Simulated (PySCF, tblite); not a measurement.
# C₅H₈: bond homolysis

Wanted: bond homolysis for C₅H₈ (`CC1=CCC1`).

Programs: tblite 0.8.0 and PySCF 2.14.0, with routines of our own; each step states its level. All values are computed. Atoms count from 0.

## 1. The system as given

13 atoms, charge 0, multiplicity 1; geometry from: start built from the parent or by distance geometry.

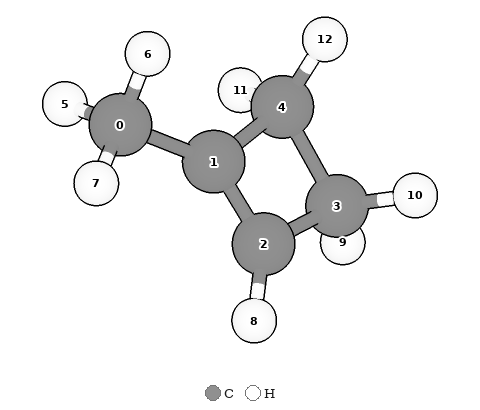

The starting geometry (carbon grey, hydrogen white).

## 2. Geometry optimisation with GFN2-xTB

What the job is given:

```
{"job": {"kind": "relax", "xc": "GFN2-xTB", "basis": "xTB"}, "charge": 0, "multiplicity": 1}
C      1.853100    -0.061400    -0.452800
C      0.361900     0.103100    -0.134300
C     -0.425500     1.081700    -0.043400
C     -1.577800     0.277000     0.319700
C     -0.651800    -0.877200     0.278900
H      1.859500    -0.700900    -1.338200
H      2.248200    -0.638900     0.404800
H      2.342000     0.922300    -0.550200
H     -0.318800     2.166900    -0.221800
H     -2.463700     0.265400    -0.333700
H     -1.854100     0.448000     1.407000
H     -0.915700    -1.543100    -0.594200
H     -0.466100    -1.442100     1.222700
```

Launch:

```console
OMP_NUM_THREADS=1 python redox_run.py task.json out
```

The driver reads the jobs from task.json and runs them one after another.

The program printed:

```text
step      E/eV     max force
  0    -400.20299    6.444
  1    -400.32687    6.361
  2    -400.72102    1.170
  3    -400.76651    0.660
  4    -400.80679    0.832
  5    -400.83418    0.377
  6    -400.84076    0.177
  7    -400.84710    0.270
  8    -400.84986    0.226
  9    -400.85144    0.085
 10    -400.85244    0.084
 11    -400.85333    0.109
 12    -400.85392    0.081
 13    -400.85424    0.060
 14    -400.85447    0.047
 15    -400.85474    0.078
 16    -400.85506    0.087
 17    -400.85541    0.063
 18    -400.85573    0.042
 19    -400.85602    0.052
 20    -400.85630    0.058
 21    -400.85660    0.045
 22    -400.85689    0.044
 23    -400.85715    0.048
 24    -400.85736    0.045
 25    -400.85755    0.034
 26    -400.85771    0.032
 27    -400.85782    0.025
 28    -400.85789    0.025
 29    -400.85794    0.017
 30    -400.85798    0.022
 31    -400.85802    0.023
 32    -400.85807    0.024
 33    -400.85812    0.021
 34    -400.85818    0.023
 35    -400.85823    0.020
 36    -400.85827    0.014
 37    -400.85829    0.012
 38    -400.85831    0.010
```

Step by step: (not every step is listed)

| step | energy from step 0 (eV) | largest force (eV/Å) |
| --- | --- | --- |
| 0 | 0.0000 | 6.4438 |
| 1 | -0.1239 | 6.3606 |
| 2 | -0.5180 | 1.1703 |
| 3 | -0.5635 | 0.6598 |
| 4 | -0.6038 | 0.8315 |
| 5 | -0.6312 | 0.3766 |
| 6 | -0.6378 | 0.1771 |
| 7 | -0.6441 | 0.2704 |
| 8 | -0.6469 | 0.2257 |
| 10 | -0.6495 | 0.0836 |
| 12 | -0.6509 | 0.0807 |
| 14 | -0.6515 | 0.0471 |
| 16 | -0.6521 | 0.0875 |
| 18 | -0.6527 | 0.0422 |
| 20 | -0.6533 | 0.0585 |
| 22 | -0.6539 | 0.0437 |
| 24 | -0.6544 | 0.0447 |
| 26 | -0.6547 | 0.0322 |
| 28 | -0.6549 | 0.0246 |
| 30 | -0.6550 | 0.0222 |
| 32 | -0.6551 | 0.0242 |
| 33 | -0.6551 | 0.0213 |
| 34 | -0.6552 | 0.0230 |
| 35 | -0.6552 | 0.0203 |
| 36 | -0.6553 | 0.0144 |
| 37 | -0.6553 | 0.0116 |
| 38 | -0.6553 | 0.0100 |

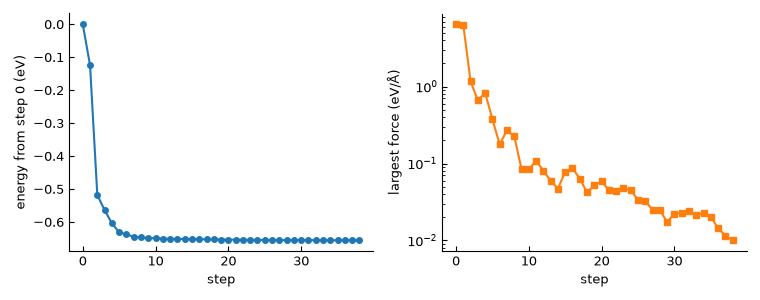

Energy and largest force along the relaxation.

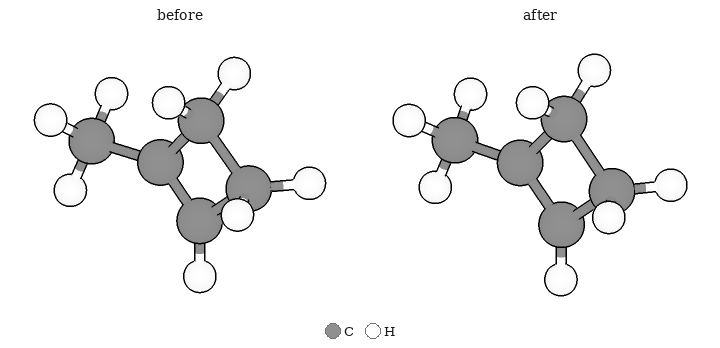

The geometry before (left) and after (right).

Close pairs (by a distance rule), those that changed most:

| bond | before (Å) | after (Å) | change (Å) |
| --- | --- | --- | --- |
| C1–C2 | 1.259 | 1.332 | +0.073 |
| C3–C4 | 1.480 | 1.551 | +0.070 |
| C2–C3 | 1.452 | 1.504 | +0.053 |
| C0–C1 | 1.534 | 1.482 | -0.051 |
| C3–H10 | 1.135 | 1.090 | -0.045 |
| C1–C4 | 1.469 | 1.510 | +0.041 |
| C4–H11 | 1.129 | 1.089 | -0.040 |
| C2–H8 | 1.105 | 1.075 | -0.030 |

The final coordinates are the input of the step that follows.

## 3. Vibrational analysis with GFN2-xTB

What the job is given:

```
{"job": {"kind": "ir", "xc": "GFN2-xTB", "basis": "xTB"}, "charge": 0, "multiplicity": 1}
C      1.835086    -0.089467    -0.450189
C      0.404376     0.099986    -0.112292
C     -0.425875     1.137477    -0.017756
C     -1.614599     0.299283     0.366443
C     -0.653213    -0.912349     0.257559
H      1.934006    -0.689877    -1.354994
H      2.348283    -0.616944     0.353803
H      2.318991     0.871218    -0.610393
H     -0.322494     2.198573    -0.155684
H     -2.437066     0.297314    -0.348072
H     -2.009185     0.480273     1.365733
H     -0.904598    -1.630146    -0.522183
H     -0.482489    -1.444368     1.192569
```

The program printed:

```text
mode    cm-1     km/mol
  1     108.8      0.16
  2     221.5      1.45
  3     312.0      0.78
  4     391.4      2.76
  5     683.0      0.15
  6     733.6     13.59
  7     847.9      2.71
  8     935.1      3.53
  9     975.3      3.02
 10     987.8      1.46
 11     999.4      8.08
 12    1016.0      1.48
 13    1038.2      7.16
 14    1081.5      1.40
 15    1130.2      0.18
 16    1185.9      6.31
 17    1206.4      1.63
 18    1229.8      8.41
 19    1293.7     21.89
 20    1395.2      5.51
 21    1454.8      0.05
 22    1470.0      1.37
 23    1472.0      4.25
 24    1478.3      5.74
 25    1727.5     20.21
 26    2971.4      2.18
 27    2990.4     17.60
 28    2993.7     95.47
 29    2995.1     60.56
 30    2998.5     43.60
 31    3008.7     40.54
 32    3038.3     30.47
 33    3117.8     59.43
ZPE 296.010  H(298)-E 312.818  G(298)-E 222.102 kJ/mol  S 304.26 J/(mol K)
```

Hardware: 1 thread of Arm Neoverse N1, shared host.

The strongest bands and the atoms that carry them (share of the mass-weighted mode):

| cm⁻¹ | km/mol | atoms |
| --- | --- | --- |
| 1294 | 21.9 | C1 50 %, C4 18 % |
| 1728 | 20.2 | C1 58 %, C2 35 % |
| 2994 | 95.5 | H5 41 %, H6 17 %, H12 13 % |
| 2995 | 60.6 | H10 45 %, H9 44 % |
| 2998 | 43.6 | H11 45 %, H12 41 % |
| 3009 | 40.5 | H6 63 %, H5 30 % |
| 3038 | 30.5 | H7 93 % |
| 3118 | 59.4 | H8 92 % |

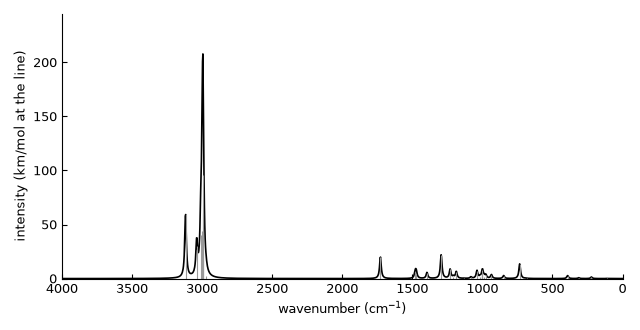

The infrared spectrum from these modes, unscaled. Lines are broadened to a width of 14 cm⁻¹ (Lorentzian).

## 4. Geometry optimisation at PBE0-D3(BJ)/def2-SVP

The job, as its differences from that of step 3:

```diff
@@ -1,2 +1,2 @@
-{"job": {"kind": "ir", "xc": "GFN2-xTB", "basis": "xTB"}, "charge": 0, "multiplicity": 1}
+{"job": {"xc": "PBE0", "basis": "def2-SVP", "d3": "d3bj", "grid": 1, "kind": "geom"}, "charge": 0, "multiplicity": 1}
 C      1.835086    -0.089467    -0.450189
```

The program printed:

```text
step   0  E = -194.92408659  max force = 0.013405
step   1  E = -194.92552172  max force = 0.002533
step   2  E = -194.92554337  max force = 0.000099
step   3  E = -194.92554634  max force = 0.000221
optimisation converged
```

Run time: 23 s. Hardware: 1 thread of Arm Neoverse N1, shared host.

Step by step:

| step | energy from step 0 (eV) | largest force component (eV/Å) |
| --- | --- | --- |
| 0 | 0.0000 | 0.6893 |
| 1 | -0.0391 | 0.1303 |
| 2 | -0.0396 | 0.0051 |
| 3 | -0.0397 | 0.0114 |

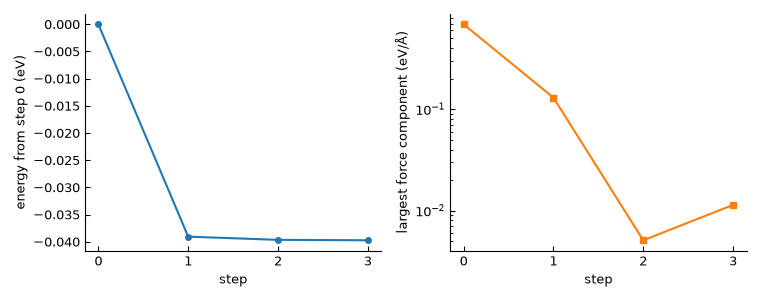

Energy and largest force along the relaxation.

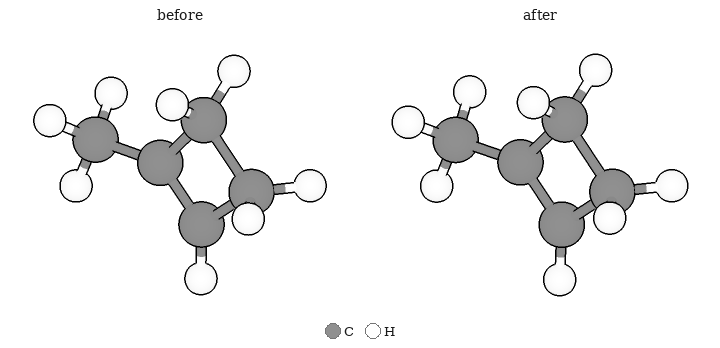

The geometry before (left) and after (right).

Distances of close pairs at the start and the end, largest changes first:

| bond | before (Å) | after (Å) | change (Å) |
| --- | --- | --- | --- |
| C2–H8 | 1.075 | 1.094 | +0.019 |
| C4–H12 | 1.089 | 1.103 | +0.014 |
| C4–H11 | 1.089 | 1.103 | +0.014 |
| C3–H9 | 1.089 | 1.103 | +0.014 |
| C3–H10 | 1.090 | 1.103 | +0.014 |
| C0–H6 | 1.090 | 1.103 | +0.013 |
| C1–C2 | 1.332 | 1.345 | +0.013 |
| C0–H5 | 1.090 | 1.103 | +0.013 |

The next job starts from the end point, and lists it.

| at the end point | value |
| --- | --- |
| point group (found at 0.08 Å tolerance) | Cs |
| rotational constants (GHz, main isotopes) | 11.761, 4.242, 3.314 |
| dipole moment (D) | 0.43 |

## 5. Single point (C5H8): M06-2X/def2-TZVP

Geometry: PBE0-D3(BJ)/def2-SVP.

What the job is given:

```
{"job": {"kind": "sp", "xc": "M06-2X", "basis": "def2-TZVP", "grid": 3}, "charge": 0, "multiplicity": 1}
C      1.840281    -0.078628    -0.448819
C      0.406891     0.095198    -0.111771
C     -0.430614     1.142224    -0.002964
C     -1.625240     0.298564     0.369107
C     -0.660394    -0.917121     0.245415
H      1.962555    -0.711048    -1.344347
H      2.381318    -0.582743     0.369546
H      2.328375     0.887844    -0.640843
H     -0.299015     2.220134    -0.135983
H     -2.462114     0.300163    -0.349484
H     -2.037837     0.461936     1.378971
H     -0.917730    -1.639302    -0.547993
H     -0.491274    -1.476302     1.181369
```

The program printed:

```text
coarse grid: 45680 points
cycle   1  E = -195.2391245410  dE =  8.061e-01  |g| = 2.969e-01  |ddm| = 2.545e+00
cycle   2  E = -195.2515270202  dE = -1.240e-02  |g| = 2.179e-01  |ddm| = 5.514e-01
cycle   3  E = -195.2634943171  dE = -1.197e-02  |g| = 4.257e-02  |ddm| = 2.928e-01
cycle   4  E = -195.2639274126  dE = -4.331e-04  |g| = 1.424e-02  |ddm| = 4.840e-02
cycle   5  E = -195.2639733843  dE = -4.597e-05  |g| = 3.629e-03  |ddm| = 1.188e-02
cycle   6  E = -195.2639761317  dE = -2.747e-06  |g| = 1.745e-03  |ddm| = 3.572e-03
final grid: 149056 points
cycle   7  E = -195.2652849010  dE = -8.020e-06  |g| = 2.702e-03  |ddm| = 2.486e-02
cycle   8  E = -195.2652837954  dE =  1.106e-06  |g| = 3.499e-03  |ddm| = 4.219e-03
cycle   9  E = -195.2652866502  dE = -2.855e-06  |g| = 3.166e-04  |ddm| = 2.193e-03
cycle  10  E = -195.2652866736  dE = -2.334e-08  |g| = 8.946e-05  |ddm| = 3.012e-04
cycle  11  E = -195.2652866759  dE = -2.345e-09  |g| = 1.094e-05  |ddm| = 1.596e-04
converged SCF energy = -195.2652866759
```

It took 33 s on 1 thread of Arm Neoverse N1, shared host.

## 6. Relaxing the molecule with GFN2-xTB

This step treats C₅H₇ radical, labelled `CC1=[C]CC1` (the label fixes atoms and charge, not where charge and spin sit).

What the job is given:

```
{"job": {"kind": "relax", "xc": "GFN2-xTB", "basis": "xTB"}, "charge": 0, "multiplicity": 2}
C      1.856500    -0.084700    -0.454100
C      0.396200     0.103900    -0.134800
C     -0.413200     1.134600     0.000200
C     -1.627700     0.313200     0.348500
C     -0.663600    -0.921000     0.256800
H      1.951600    -0.712800    -1.353100
H      2.381700    -0.576900     0.358500
H      2.339800     0.896900    -0.635800
H     -2.453100     0.293300    -0.350700
H     -2.047200     0.459300     1.384300
H     -0.924600    -1.643300    -0.554900
H     -0.499700    -1.483000     1.181200
```

The program printed:

```text
step      E/eV     max force
  0    -384.09983    1.841
  1    -384.18149    1.136
  2    -384.20625    0.529
  3    -384.21709    0.217
  4    -384.22100    0.158
  5    -384.22249    0.141
  6    -384.22382    0.083
  7    -384.22440    0.051
  8    -384.22469    0.037
  9    -384.22485    0.040
 10    -384.22501    0.039
 11    -384.22515    0.040
 12    -384.22526    0.030
 13    -384.22535    0.035
 14    -384.22545    0.028
 15    -384.22554    0.030
 16    -384.22563    0.032
 17    -384.22572    0.030
 18    -384.22580    0.034
 19    -384.22586    0.020
 20    -384.22588    0.008
```

Along the way:

| step | energy from step 0 (eV) | largest force (eV/Å) |
| --- | --- | --- |
| 0 | 0.0000 | 1.8413 |
| 1 | -0.0817 | 1.1363 |
| 2 | -0.1064 | 0.5287 |
| 3 | -0.1173 | 0.2167 |
| 4 | -0.1212 | 0.1584 |
| 5 | -0.1227 | 0.1407 |
| 6 | -0.1240 | 0.0832 |
| 7 | -0.1246 | 0.0513 |
| 8 | -0.1249 | 0.0374 |
| 9 | -0.1250 | 0.0398 |
| 10 | -0.1252 | 0.0389 |
| 11 | -0.1253 | 0.0399 |
| 12 | -0.1254 | 0.0298 |
| 13 | -0.1255 | 0.0346 |
| 14 | -0.1256 | 0.0282 |
| 15 | -0.1257 | 0.0299 |
| 16 | -0.1258 | 0.0316 |
| 17 | -0.1259 | 0.0305 |
| 18 | -0.1260 | 0.0342 |
| 19 | -0.1260 | 0.0205 |
| 20 | -0.1261 | 0.0081 |

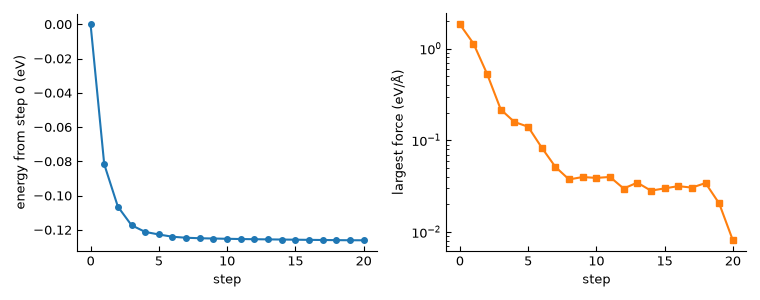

Energy and largest force along the relaxation.

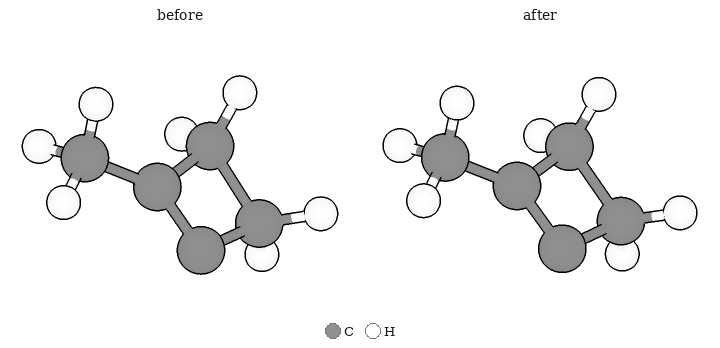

The geometry before (left) and after (right).

Distances of close pairs at the start and the end, largest changes first:

| bond | before (Å) | after (Å) | change (Å) |
| --- | --- | --- | --- |
| C3–H9 | 1.127 | 1.087 | -0.040 |
| C0–C1 | 1.507 | 1.477 | -0.030 |
| C4–H10 | 1.117 | 1.089 | -0.028 |
| C0–H7 | 1.109 | 1.087 | -0.022 |
| C3–C4 | 1.569 | 1.548 | -0.021 |
| C0–H5 | 1.101 | 1.091 | -0.010 |
| C1–C2 | 1.317 | 1.324 | +0.007 |
| C3–H8 | 1.082 | 1.087 | +0.005 |

The final coordinates are the input of the step that follows.

## 7. Harmonic vibrations with GFN2-xTB

What the job is given:

```
{"job": {"kind": "ir", "xc": "GFN2-xTB", "basis": "xTB"}, "charge": 0, "multiplicity": 2}
C      1.849563    -0.089350    -0.454997
C      0.425327     0.113128    -0.120729
C     -0.444611     1.103716     0.001496
C     -1.647660     0.280924     0.372328
C     -0.658694    -0.902742     0.239434
H      1.946381    -0.714440    -1.343778
H      2.365457    -0.590565     0.364927
H      2.332894     0.866426    -0.643021
H     -2.459344     0.292882    -0.351162
H     -2.037140     0.451403     1.373256
H     -0.900248    -1.597677    -0.564006
H     -0.475311    -1.434291     1.172387
```

The program printed:

```text
mode    cm-1     km/mol
  1     106.0      0.07
  2     215.6      5.70
  3     307.9      3.28
  4     372.4      0.05
  5     659.4      2.48
  6     792.1      2.30
  7     891.6      1.12
  8     943.7      0.57
  9     958.3      3.60
 10     980.8      1.55
 11    1019.6     15.24
 12    1052.5      5.43
 13    1092.7     14.10
 14    1118.7      0.07
 15    1126.9      9.01
 16    1190.7      1.88
 17    1219.2     20.48
 18    1394.7      3.88
 19    1430.4      4.21
 20    1453.5      0.08
 21    1468.4      5.51
 22    1474.9      3.57
 23    1735.8     16.94
 24    2970.9     16.88
 25    2975.2     27.43
 26    2984.3     30.04
 27    2999.2     34.81
 28    3006.8     60.85
 29    3014.5     46.91
 30    3040.6     22.16
ZPE 263.162  H(298)-E 279.915  G(298)-E 187.694 kJ/mol  S 309.31 J/(mol K)
```

Hardware: 1 thread of Arm Neoverse N1, shared host.

The strongest bands and the atoms that carry them (share of the mass-weighted mode):

| cm⁻¹ | km/mol | atoms |
| --- | --- | --- |
| 1219 | 20.5 | C1 35 %, C3 13 %, H9 11 %, H8 11 % |
| 1736 | 16.9 | C1 60 %, C2 36 % |
| 2975 | 27.4 | H11 59 %, H10 36 % |
| 2984 | 30.0 | H5 52 %, H6 38 % |
| 2999 | 34.8 | H6 54 %, H5 41 % |
| 3007 | 60.9 | H9 46 %, H8 37 % |
| 3014 | 46.9 | H8 53 %, H9 43 % |
| 3041 | 22.2 | H7 93 % |

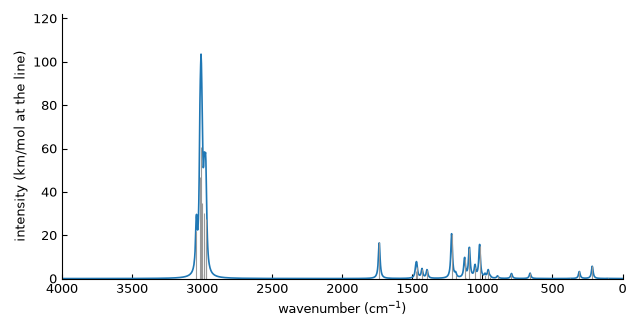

The infrared spectrum from these modes, unscaled. Lines are broadened to a width of 14 cm⁻¹ (Lorentzian).

## 8. Relaxing the molecule at PBE0-D3(BJ)/def2-SVP

This step treats C₅H₇ radical, labelled `CC1=[C]CC1` (the label fixes atoms and charge, not where charge and spin sit).

The job, as its differences from that of step 7:

```diff
@@ -1,2 +1,2 @@
-{"job": {"kind": "ir", "xc": "GFN2-xTB", "basis": "xTB"}, "charge": 0, "multiplicity": 2}
+{"job": {"xc": "PBE0", "basis": "def2-SVP", "d3": "d3bj", "grid": 1, "kind": "geom"}, "charge": 0, "multiplicity": 2}
 C      1.849563    -0.089350    -0.454997
```

The program printed:

```text
step   0  E = -194.23976460  max force = 0.012798
step   1  E = -194.24100305  max force = 0.003137
step   2  E = -194.24102062  max force = 0.000088
step   3  E = -194.24102080  max force = 0.000035
optimisation converged
```

Run time: 31 s. Hardware: 1 thread of Arm Neoverse N1, shared host.

The steps of the relaxation:

| step | energy from step 0 (eV) | largest force component (eV/Å) |
| --- | --- | --- |
| 0 | 0.0000 | 0.6581 |
| 1 | -0.0337 | 0.1613 |
| 2 | -0.0342 | 0.0045 |
| 3 | -0.0342 | 0.0018 |

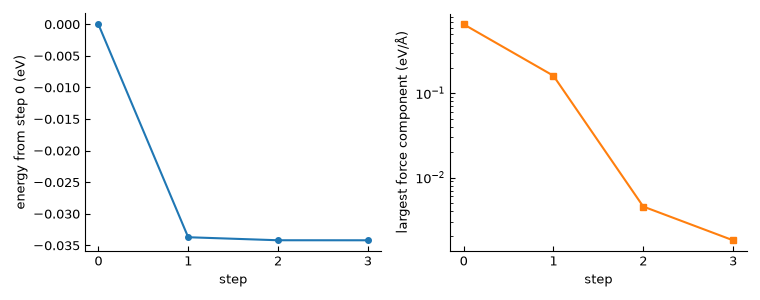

Energy and force, step by step.

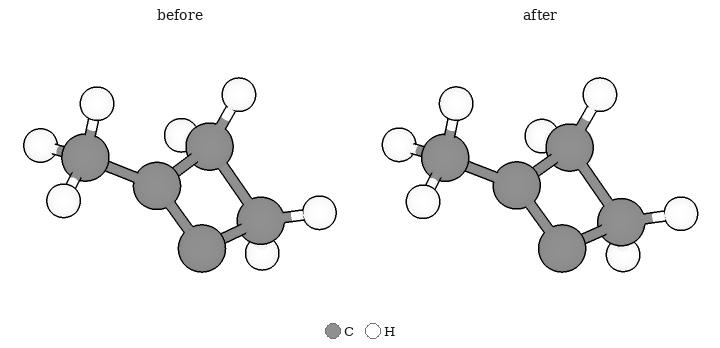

The geometry before (left) and after (right).

Distances of close pairs at the start and the end, largest changes first:

| bond | before (Å) | after (Å) | change (Å) |
| --- | --- | --- | --- |
| C4–H11 | 1.089 | 1.103 | +0.014 |
| C4–H10 | 1.089 | 1.103 | +0.014 |
| C3–H8 | 1.087 | 1.101 | +0.013 |
| C3–H9 | 1.087 | 1.101 | +0.013 |
| C0–H6 | 1.091 | 1.103 | +0.012 |
| C0–H5 | 1.091 | 1.103 | +0.012 |
| C1–C2 | 1.324 | 1.336 | +0.012 |
| C0–H7 | 1.087 | 1.099 | +0.012 |

The final coordinates are the input of the step that follows.

| at the end point | value |
| --- | --- |
| point group (found at 0.08 Å tolerance) | Cs |
| rotational constants (GHz, main isotopes) | 13.823, 4.126, 3.384 |
| dipole moment (D) | 1.40 |
| ⟨S²⟩ | 0.762 |

## 9. Single point (C5H7 radical, CC1=[C]CC1): M06-2X/def2-TZVP

Geometry: PBE0-D3(BJ)/def2-SVP.

What the job is given:

```
{"job": {"kind": "sp", "xc": "M06-2X", "basis": "def2-TZVP", "grid": 3}, "charge": 0, "multiplicity": 2}
C      1.863683    -0.086245    -0.450450
C      0.434435     0.097864    -0.120407
C     -0.443347     1.096954     0.005079
C     -1.658863     0.295034     0.369558
C     -0.665450    -0.898526     0.232901
H      1.986597    -0.722332    -1.342919
H      2.401110    -0.583537     0.374153
H      2.348847     0.880298    -0.645870
H     -2.484630     0.303447    -0.358403
H     -2.062778     0.455536     1.380997
H     -0.924057    -1.604645    -0.574669
H     -0.500035    -1.452194     1.172989
```

The program printed:

```text
coarse grid: 43208 points
cycle   1  E = -194.5546463914  dE =  8.328e-01  |g| = 1.799e-01  |ddm| = 1.843e+00
cycle   2  E = -194.5718810408  dE = -1.723e-02  |g| = 1.067e-01  |ddm| = 4.128e-01
cycle   3  E = -194.5782871417  dE = -6.406e-03  |g| = 3.828e-02  |ddm| = 2.550e-01
cycle   4  E = -194.5795685308  dE = -1.281e-03  |g| = 1.686e-02  |ddm| = 6.210e-02
cycle   5  E = -194.5798429789  dE = -2.744e-04  |g| = 9.923e-03  |ddm| = 3.949e-02
cycle   6  E = -194.5800062667  dE = -1.633e-04  |g| = 4.393e-03  |ddm| = 2.798e-02
cycle   7  E = -194.5800396474  dE = -3.338e-05  |g| = 1.938e-03  |ddm| = 1.392e-02
cycle   8  E = -194.5800465316  dE = -6.884e-06  |g| = 7.157e-04  |ddm| = 6.168e-03
final grid: 139248 points
cycle   9  E = -194.5812808646  dE = -9.595e-06  |g| = 1.258e-03  |ddm| = 1.624e-02
cycle  10  E = -194.5812814229  dE = -5.583e-07  |g| = 1.175e-03  |ddm| = 2.354e-03
cycle  11  E = -194.5812821511  dE = -7.282e-07  |g| = 2.851e-04  |ddm| = 1.070e-03
cycle  12  E = -194.5812822867  dE = -1.357e-07  |g| = 2.242e-04  |ddm| = 5.770e-04
cycle  13  E = -194.5812823701  dE = -8.335e-08  |g| = 8.556e-05  |ddm| = 5.032e-04
cycle  14  E = -194.5812823961  dE = -2.603e-08  |g| = 4.832e-05  |ddm| = 3.574e-04
cycle  15  E = -194.5812824003  dE = -4.135e-09  |g| = 1.069e-05  |ddm| = 1.511e-04
converged SCF energy = -194.5812824003
```

Run time: 71 s. Hardware: 1 thread of Arm Neoverse N1, shared host; peak memory 0.68 GiB.

(Continued in part 2 of 4.)
